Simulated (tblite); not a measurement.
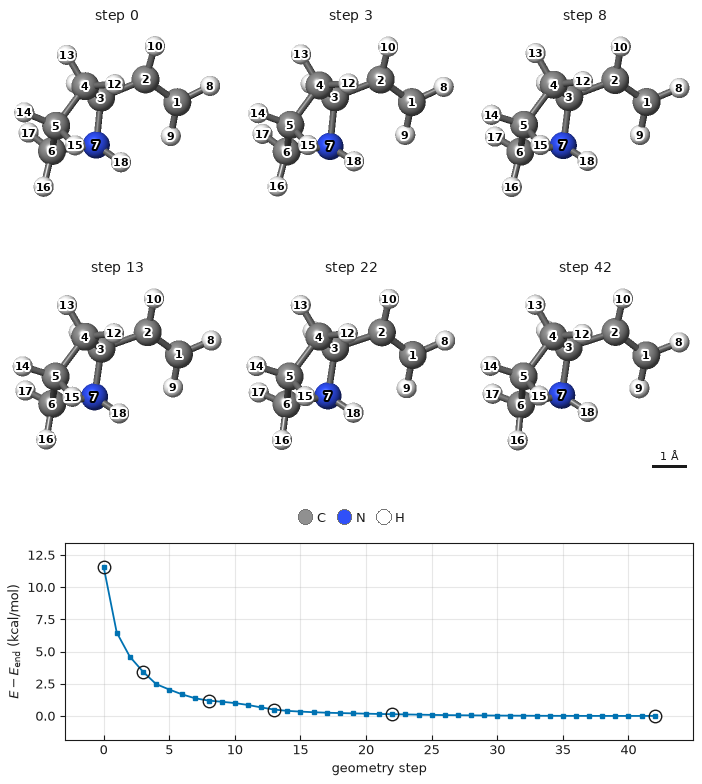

Frames of a relaxation of C$_{6}$H$_{11}$N, marked on the history of the run. The picture is a ball-and-stick view, seen at a tilt.

Theory: GFN2-xTB geometry optimisation, gas phase in tblite. 

Question: What happens along the run?

Answer: After 42 geometry steps the energy has fallen by 11.6 kcal/mol. The largest move after the best rigid fit is that of an H atom, 0.30 Å. By element the largest moves are H 0.30 Å, N 0.17 Å, C 0.08 Å. Among the contacts that change: C–C 1.455 → 1.496 Å, C–C 1.507 → 1.543 Å, C–N 1.423 → 1.457 Å, H–N 1.051 → 1.017 Å. Among the angles between lasting bonds that change: C–C–H 120.8° → 114.1°, H–C–H 115.2° → 108.5°, C–N–H 114.2° → 108.6°. Cost: 0.65 s on 1 thread of Intel(R) Xeon(R) Processor @ 2.50GHz, with other jobs on the host. From step 0 to 3: the N atom moves most (0.07 Å), energy −8.16 kcal/mol. From step 3 to 8: an H atom moves most (0.09 Å), energy −2.25 kcal/mol. From step 8 to 13: H atoms move most (0.09 Å), energy −0.70 kcal/mol. From step 13 to 22: an H atom moves most (0.09 Å), energy −0.36 kcal/mol. From step 22 to 42: an H atom moves most (0.07 Å), energy −0.13 kcal/mol.

```tsv
step	E − E(0), kcal/mol
0	0.00
1	-5.12
2	-6.99
3	-8.16
4	-9.12
5	-9.54
6	-9.92
7	-10.23
8	-10.40
9	-10.49
10	-10.59
12	-10.93
13	-11.10
15	-11.26
17	-11.34
18	-11.37
20	-11.42
22	-11.46
23	-11.48
25	-11.51
27	-11.54
29	-11.56
30	-11.56
32	-11.58
34	-11.58
35	-11.59
37	-11.59
39	-11.59
40	-11.59
42	-11.59
```
